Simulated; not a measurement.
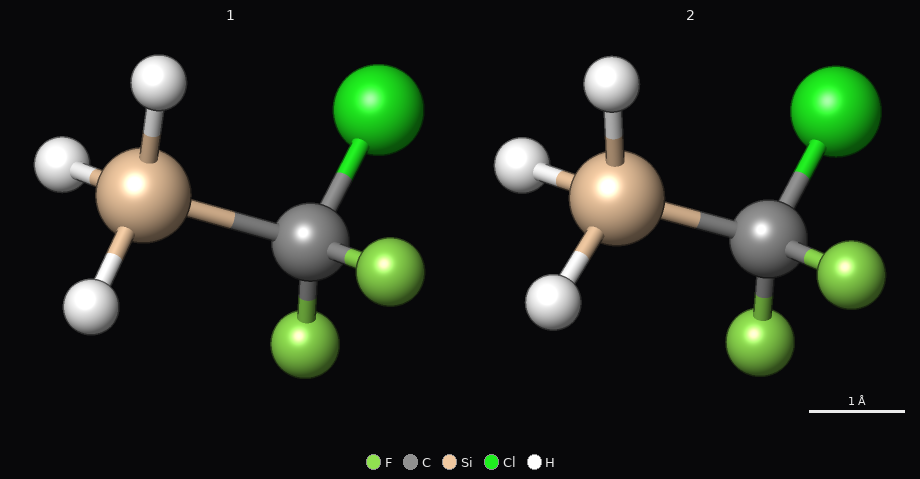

Two geometries of CH3ClF2Si (coarse preliminary run), drawn at one scale. One is the start of a relaxation, the other its converged end. The picture is a ball-and-stick view, seen at a tilt.

All numbers below come from RKS PBE-D4/def2-SVP. Settings: force threshold 0.03 eV/Å; at most 200 steps.

> Which geometry has the lower energy?

Structure 1 is the relaxed one. The start comes from a force field. The Si atom moves most after the best rigid fit: 0.16 Å. By element the largest moves are Si 0.16 Å, H 0.08 Å, F 0.06 Å, C 0.04 Å, Cl 0.03 Å. Among the contacts that change: C–Si 1.755 → 1.939 Å, C–F 1.406 → 1.357 Å, C–Cl 1.773 → 1.816 Å, H–Si 1.525 → 1.498 Å. Among the angles between lasting bonds that change: H–Si–H 103.7° → 111.6°, C–Si–H 115.7° → 107.8°, H–Si–H 103.9° → 110.9°. Over 5 accepted moves (6 points after the start) the energy falls by 11.5 kcal/mol. Largest force component: 5.5 eV/Å at the start, 0.012 eV/Å at the end. The line search rejected the trial step at point 3 of the run, counted from 0. The run took 7.5 s on 4 threads of Arm Neoverse V1, on a shared host.
